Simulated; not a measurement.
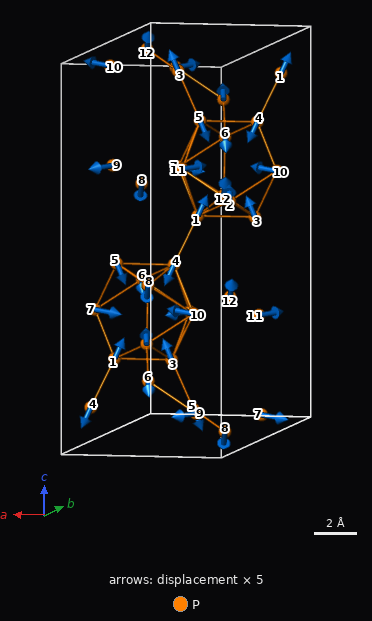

A relaxation of crystalline P (built on the alpha-boron_166 type) (coarse preliminary run). The starting structure is drawn; blue arrows show the displacements (the part carried along by the change of the cell is left out), 5 times their true length.

A ball-and-stick model of the conventional cell (3 times the calculation's cell), seen from a free direction. Lengths and directions refer to the drawn axes.

Case: alpha-boron type (R-3m, No. 166).

Computed with DFT r2SCAN, scalar-relativistic, plane waves, PAW. Set-up: plane-wave cutoff 500 eV; k-point mesh 3 × 3 × 3; occupations gaussian; smearing width 0.1 eV; no spin polarisation; cell and atoms relaxed; force threshold 0.04 eV/Å; at most 70 steps.

Describe the change and its energy.

Answer. After 6 accepted moves (8 points after the start) the energy has fallen by 570 meV per atom. Largest force component: 1.2 eV/Å at the start, 0.028 eV/Å at the end. The pressure goes from −11.84 to 0.06 GPa. The line search rejected the trial step at point 6 of the run. The SCF was repeated once at an unchanged geometry on a basis and grid sized afresh for the cell, which shifted the energy by 0.3 meV per atom at most. The largest moves relative to the cell, 0.31 Å, are those of P7, P8, P9, P10, P11 and P12. P7 goes roughly along [−3 3 −1]. Cell: a = b 7.807 → 7.046 Å (−9.7 %), c 19.972 → 20.744 Å (+3.9 %). Volume −15.4 %. Near-neighbour distances that change, for instance: P7–P11 2.834 → 2.261 Å, P1–P4 2.653 → 3.141 Å, P1–P2 2.784 → 2.327 Å, P1–P11 2.869 → 2.469 Å. The space group stays R-3m (No. 166).

Cost: the r2SCAN cell relaxation behind this (12 atoms in its input) took 2 min of wall time on one thread (processor not recorded). The program was a development build.
